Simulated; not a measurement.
# Molecular dynamics of C2H6AlB (part 2 of 2)

Continued. System: C2H6AlB, SMILES [AlH2][B]1CC1. Method: RKS revPBE-d3bjatm/6-31G*. The geometry comes from this level: PBE0-D4/def2-TZVP.

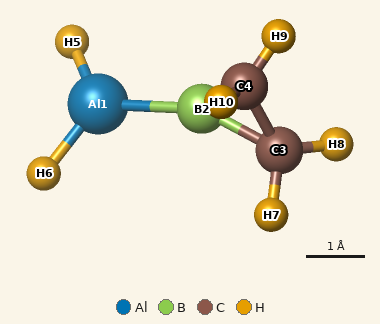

Fig. 1: The geometry at step 20 of the log (ball-and-stick view, seen at a tilt; atoms are numbered from 1 in the order of the input).

Trajectory as extended XYZ, continued:
```
10
Properties=species:S:1:pos:R:3:forces:R:3 step=9 time_fs=18.0 energy=-9439.96891 temperature=312.4
Al   -1.4946    1.2210   -1.0577   -0.4535   0.5401  -0.1860
B    -0.1010    0.0839   -0.1758    1.6865  -1.6337   1.2511
C     0.5302   -1.3295    0.2961   -0.8234  -1.1895   0.6215
C     1.1331   -0.0053    0.9077   -1.3670  -1.9113  -3.1626
H    -1.2504    2.1595   -2.3147    0.0731   0.0778  -0.3234
H    -2.9010    1.3447   -0.3199   -0.2733  -0.0160   0.1216
H    -0.1593   -2.0544    0.9700    1.2319   1.8676  -1.1205
H     1.0772   -2.0818   -0.4068   -0.3897   1.6633   0.9421
H     2.0953    0.2887    0.5217    0.6502   0.2483  -0.1752
H     0.9357    0.2773    1.8915   -0.3348   0.3534   2.0314
10
Properties=species:S:1:pos:R:3:forces:R:3 step=10 time_fs=20.0 energy=-9440.09987 temperature=390.6
Al   -1.4980    1.2271   -1.0605   -0.1864  -0.5171   0.8872
B    -0.0880    0.0689   -0.1810    1.3161  -1.2440   1.1072
C     0.5177   -1.3353    0.2916   -0.0909   0.3054   0.8458
C     1.1370   -0.0052    0.9125   -1.6632  -1.5739  -2.2573
H    -1.2598    2.1259   -2.2360    0.2768   0.9532  -1.4388
H    -2.8835    1.3065   -0.3240   -0.5490   0.0174   0.2642
H    -0.1007   -2.0122    0.9534    0.1689   0.9601  -0.2621
H     1.0679   -2.0628   -0.3554    0.2002   0.9526   0.1077
H     2.0874    0.3131    0.5228    0.7427   0.1851  -0.2577
H     0.9392    0.3287    1.9083   -0.2153  -0.0391   1.0037
10
Properties=species:S:1:pos:R:3:forces:R:3 step=12 time_fs=24.0 energy=-9440.13959 temperature=431.8
Al   -1.5051    1.2363   -1.0618    0.1688  -0.5993   0.7121
B    -0.0500    0.0280   -0.1807   -0.0793   0.4186   0.2450
C     0.4960   -1.3334    0.2883    1.2921   2.0188   0.7037
C     1.1307   -0.0161    0.9059   -0.1983   0.5754   0.0692
H    -1.2451    2.1790   -2.2548    0.0992   0.5542  -0.7829
H    -2.9107    1.2326   -0.3029   -0.2364   0.0737   0.0558
H    -0.0472   -1.9066    0.9791   -1.2905  -0.9203   1.1478
H     1.1157   -1.9730   -0.2920    0.8646  -0.5264  -0.8600
H     2.1200    0.3670    0.5098   -0.7953  -0.5484   0.3085
H     0.9349    0.3972    1.9768    0.1751  -1.0462  -1.5993
10
Properties=species:S:1:pos:R:3:forces:R:3 step=14 time_fs=28.0 energy=-9439.88079 temperature=236.1
Al   -1.5115    1.2424   -1.0591    0.2907   0.2122  -0.4063
B    -0.0133   -0.0067   -0.1773   -1.7095   2.3028  -0.9604
C     0.4907   -1.3125    0.2959    1.6082  -3.0623   2.1040
C     1.1202   -0.0227    0.8968   -0.1419  -0.4916  -1.8761
H    -1.2162    2.3127   -2.3891   -0.2881  -0.7073   0.8857
H    -2.9717    1.1702   -0.2743    0.3787   0.1716  -0.3074
H    -0.1461   -1.9007    1.1215    1.2119   0.8304  -2.0180
H     1.2523   -1.9288   -0.3238   -1.4337   0.5131   0.9417
H     2.0668    0.3509    0.5290    0.6416  -0.1258  -0.3255
H     0.9458    0.3311    1.8634   -0.5580   0.3567   1.9624
10
Properties=species:S:1:pos:R:3:forces:R:3 step=15 time_fs=30.0 energy=-9439.95569 temperature=272.9
Al   -1.5141    1.2457   -1.0583    0.3331   0.2559  -0.5296
B    -0.0027   -0.0132   -0.1797   -2.0494   2.4893  -1.2334
C     0.4954   -1.3146    0.3095    1.4836  -2.0904   1.5240
C     1.1146   -0.0268    0.8855   -0.4084  -0.2229  -0.7004
H    -1.2156    2.3479   -2.4171   -0.3317  -0.8671   1.0876
H    -2.9854    1.1479   -0.2749    0.4616   0.2003  -0.3503
H    -0.1372   -1.8543    1.0902    0.6994   0.0997  -1.2178
H     1.2515   -1.8791   -0.2943   -0.8957  -0.2314   0.4292
H     2.0565    0.3285    0.5283    1.0954   0.0604  -0.4084
H     0.9282    0.3002    1.8733   -0.3880   0.3063   1.3991
10
Properties=species:S:1:pos:R:3:forces:R:3 step=16 time_fs=32.0 energy=-9439.96186 temperature=282.1
Al   -1.5162    1.2494   -1.0584    0.4189   0.1887  -0.5226
B     0.0005   -0.0108   -0.1866   -1.9920   2.1120  -1.2013
C     0.5049   -1.3235    0.3281    1.6367   1.1599  -0.1867
C     1.1077   -0.0317    0.8719    0.2218   0.8678   1.5706
H    -1.2278    2.3498   -2.4033   -0.3096  -0.8305   1.0286
H    -2.9814    1.1332   -0.2889    0.3766   0.2011  -0.2940
H    -0.1015   -1.8039    1.0122   -1.4006  -1.7421   1.3661
H     1.2163   -1.8380   -0.2482    0.7256  -1.5535  -0.9137
H     2.0881    0.3085    0.5119    0.1123  -0.2099   0.0999
H     0.8956    0.2809    1.9368    0.2103  -0.1936  -0.9470
10
Properties=species:S:1:pos:R:3:forces:R:3 step=18 time_fs=36.0 energy=-9440.30485 temperature=587.4
Al   -1.5185    1.2574   -1.0604    0.6013  -0.5624   0.1912
B    -0.0131    0.0143   -0.2124   -1.0397   0.5914  -0.4502
C     0.5384   -1.3286    0.3620   -0.1979  -1.3575  -0.3679
C     1.0982   -0.0322    0.8616    0.9127   0.6045   1.2469
H    -1.2842    2.2686   -2.2708   -0.0193   0.1156  -0.1601
H    -2.9394    1.1257   -0.3451   -0.2315   0.1105   0.0797
H    -0.1960   -1.9022    1.0175    0.9279   0.4248  -0.7341
H     1.2350   -1.9354   -0.2656   -0.6529  -0.0143   0.3897
H     2.1309    0.2385    0.5059   -0.6817  -0.1501   0.4854
H     0.8654    0.2207    1.9272    0.3810   0.2373  -0.6806
10
Properties=species:S:1:pos:R:3:forces:R:3 step=20 time_fs=40.0 energy=-9440.00148 temperature=348.5
Al   -1.5175    1.2618   -1.0609    0.2719  -1.4584   1.2828
B    -0.0410    0.0479   -0.2443    0.5433  -0.9659   0.7801
C     0.5714   -1.3451    0.3888   -1.4378  -1.6255  -1.1823
C     1.0982   -0.0267    0.8633   -0.7351  -0.8766  -0.8674
H    -1.3423    2.2146   -2.1734    0.3066   1.3740  -1.6878
H    -2.9302    1.1348   -0.3905   -0.5487   0.0079   0.3234
H    -0.2110   -1.9824    0.9761    1.2188   1.2357  -0.6484
H     1.1931   -2.0570   -0.2529   -0.5363   1.0120   0.6574
H     2.1041    0.1522    0.5603    1.1046   0.5031  -0.2308
H     0.8780    0.2045    1.8665   -0.1873   0.7936   1.5730
10
Properties=species:S:1:pos:R:3:forces:R:3 step=21 time_fs=42.0 energy=-9440.09349 temperature=385.4
Al   -1.5163    1.2610   -1.0586   -0.0772  -0.5896   0.4584
B    -0.0536    0.0609   -0.2572    1.2249  -1.4205   1.2426
C     0.5818   -1.3626    0.3971   -0.8198   1.7167  -1.4936
C     1.0963   -0.0275    0.8598   -0.5056  -0.3853   0.8693
H    -1.3555    2.2601   -2.2137    0.1935   0.6361  -0.8412
H    -2.9568    1.1406   -0.3957   -0.2646   0.0115   0.2137
H    -0.1378   -1.9490    0.9064   -1.1659  -0.3354   1.1936
H     1.1292   -2.0603   -0.2011    1.0146  -0.1487  -0.7812
H     2.1392    0.1328    0.5807    0.1838   0.4142  -0.0671
H     0.8744    0.2433    1.9292    0.2163   0.1011  -0.7943
10
Properties=species:S:1:pos:R:3:forces:R:3 step=22 time_fs=44.0 energy=-9439.81286 temperature=211.6
Al   -1.5152    1.2594   -1.0556   -0.4842   0.3996  -0.4814
B    -0.0618    0.0688   -0.2657    1.6763  -1.6830   1.5097
C     0.5896   -1.3747    0.4006   -0.1665   3.8469  -1.6956
C     1.0927   -0.0296    0.8591    0.3976   0.0159   1.2812
H    -1.3614    2.3302   -2.2865    0.0700  -0.2804   0.2097
H    -2.9936    1.1468   -0.3927    0.1359   0.0319   0.0436
H    -0.1090   -1.9284    0.8822   -2.7221  -1.4093   2.2772
H     1.1040   -2.0692   -0.1791    1.7801  -0.8395  -1.5184
H     2.1815    0.1292    0.5986   -0.9736   0.2600   0.0920
H     0.8790    0.2861    1.9618    0.2864  -0.3422  -1.7182
10
Properties=species:S:1:pos:R:3:forces:R:3 step=24 time_fs=48.0 energy=-9439.78191 temperature=165.4
Al   -1.5154    1.2586   -1.0524   -0.8058   1.0489  -1.1081
B    -0.0599    0.0664   -0.2665    1.7172  -1.7324   1.4392
C     0.5980   -1.3732    0.3938   -2.3417  -1.1800  -0.6126
C     1.0906   -0.0332    0.8679    0.3174  -0.4379  -1.1787
H    -1.3673    2.4188   -2.3855   -0.0006  -0.9923   1.0380
H    -3.0403    1.1636   -0.3866    0.5605   0.0485  -0.1319
H    -0.2478   -1.9703    1.0102    1.7850   1.3178  -1.1528
H     1.2045   -2.1263   -0.2512   -0.6880   1.4719   1.0190
H     2.1506    0.1499    0.6401   -0.0463   0.2643  -0.4135
H     0.9118    0.3321    1.8553   -0.4978   0.1912   1.1014
10
Properties=species:S:1:pos:R:3:forces:R:3 step=26 time_fs=52.0 energy=-9440.23743 temperature=538.4
Al   -1.5199    1.2634   -1.0552   -0.1341   0.4022  -0.6689
B    -0.0341    0.0398   -0.2472    0.7224  -0.9689   0.6700
C     0.5786   -1.3800    0.3792   -0.8897   1.9758  -0.3424
C     1.0912   -0.0415    0.8659   -0.2589   0.5312   0.3546
H    -1.3725    2.3641   -2.3356    0.0547  -0.6195   0.6266
H    -3.0088    1.1875   -0.3975    0.2033   0.0185   0.0317
H    -0.1729   -1.8513    1.0043   -0.1580  -0.5918   0.1096
H     1.2366   -2.0038   -0.2092    0.1946  -0.3867  -0.1679
H     2.1167    0.2129    0.6213    0.4569   0.1188  -0.4368
H     0.8804    0.3951    1.8656   -0.1914  -0.4796  -0.1765
10
Properties=species:S:1:pos:R:3:forces:R:3 step=27 time_fs=54.0 energy=-9439.98730 temperature=414.4
Al   -1.5228    1.2670   -1.0583    0.3765  -0.4546   0.0809
B    -0.0162    0.0203   -0.2330   -0.1028  -0.3227   0.0430
C     0.5628   -1.3779    0.3703    0.9955   4.3128  -1.5009
C     1.0898   -0.0452    0.8634    0.7576   1.6266   1.3943
H    -1.3728    2.2946   -2.2673    0.1523   0.0896  -0.1925
H    -2.9758    1.2010   -0.4036   -0.1878  -0.0033   0.2081
H    -0.1087   -1.7966    0.9816   -2.7121  -2.4226   2.3654
H     1.2449   -1.9363   -0.1763    1.2108  -1.5759  -1.1156
H     2.1383    0.2560    0.5814   -0.7592  -0.3034   0.0813
H     0.8434    0.4161    1.9007    0.2694  -0.9465  -1.3639
10
Properties=species:S:1:pos:R:3:forces:R:3 step=28 time_fs=56.0 energy=-9440.13710 temperature=473.6
Al   -1.5251    1.2700   -1.0613    0.7254  -1.5381   1.1459
B     0.0015   -0.0005   -0.2186   -1.0682   0.4425  -0.6937
C     0.5500   -1.3619    0.3564    0.0794   0.8430   0.1697
C     1.0909   -0.0436    0.8653    1.1908   1.7480   1.3057
H    -1.3673    2.2282   -2.2060    0.2971   1.0389  -1.3099
H    -2.9500    1.2145   -0.4016   -0.5007  -0.0098   0.3461
H    -0.1483   -1.8346    1.0496    0.0148  -0.6837  -0.1704
H     1.2997   -1.9289   -0.1861   -0.1671  -0.6807  -0.1189
H     2.1308    0.2877    0.5443   -0.9650  -0.4595   0.3588
H     0.8165    0.4009    1.8836    0.3935  -0.7006  -1.0333
10
Properties=species:S:1:pos:R:3:forces:R:3 step=30 time_fs=60.0 energy=-9439.86101 temperature=281.1
Al   -1.5266    1.2688   -1.0618    0.7665  -1.3288   0.9034
B     0.0226   -0.0345   -0.1994   -2.4789   2.0681  -1.7142
C     0.5262   -1.3314    0.3336    1.0007  -3.3673   1.6202
C     1.1034   -0.0272    0.8774   -0.2449  -0.6230  -1.0240
H    -1.3199    2.2264   -2.2484    0.1720   0.6318  -0.7964
H    -2.9562    1.2413   -0.3582   -0.2314   0.0497   0.1629
H    -0.1687   -1.9382    1.1049    1.4492   1.0336  -1.8225
H     1.3409   -1.9553   -0.1886   -1.4690   0.4537   0.5692
H     2.0407    0.3077    0.5069    1.3491   0.2224  -0.0957
H     0.7933    0.3250    1.8023   -0.3133   0.8598   2.1971
```

This output came from the following input.

Input file:
```yaml
crystal:
  periodic: [false, false, false]
  atoms:
    - {symbol: Al, position_ang: [-1.502591, 1.226074, -1.064837]}
    - {symbol: B, position_ang: [-0.093828, 0.078186, -0.071671]}
    - {symbol: C, position_ang: [0.536165, -1.295574, 0.272085]}
    - {symbol: C, position_ang: [1.119560, -0.050299, 0.884074]}
    - {symbol: H, position_ang: [-1.199935, 1.799898, -2.518134]}
    - {symbol: H, position_ang: [-2.906153, 1.549236, -0.387690]}
    - {symbol: H, position_ang: [-0.024095, -1.974898, 0.908376]}
    - {symbol: H, position_ang: [1.102014, -1.811001, -0.498869]}
    - {symbol: H, position_ang: [2.088789, 0.295747, 0.536098]}
    - {symbol: H, position_ang: [0.963173, 0.131431, 1.943668]}
basis:
  gaussian: {orbitals: "6-31G*"}
hamiltonian: {xc: {name: revPBE}, dispersion: d3bjatm}
md: {timestep: 2 fs, n_steps: 30, ensemble: nvt_nose_hoover, temperature: 700, initial_velocities: maxwell_boltzmann, seed: 395}
```

Launched with:
```bash
dft run in.yaml --threads 2 --pin off --events-out ev --progress --plain --max-ram 4352MiB
```

Key numbers:

```tsv
quantity	value
outcome	finished
mean temperature over the second half	349 K
trajectory	30 steps, 60 fs
ensemble	nvt_nose_hoover
temperature in the input	700 K
time step	2 fs
potential energy (last step)	−9439.8611 eV
mean-field energy (last step)	−9439.4560 eV
dispersion energy (last step)	−0.4051 eV
SCF solution under orbital rotations (last step)	stable
largest force (length of the vector) (last step)	3.869 eV/Å
dipole moment (last step)	1.14 D
hardware	2 threads of Arm Neoverse V1, 23 GiB of memory available, shared host
wall time	42 s (CPU time 80 s)
peak memory	0.4 GiB
```

So short a trajectory is not equilibrated. The mean temperature stays far from the 700 K of the thermostat over the second half: the run isn't equilibrated.
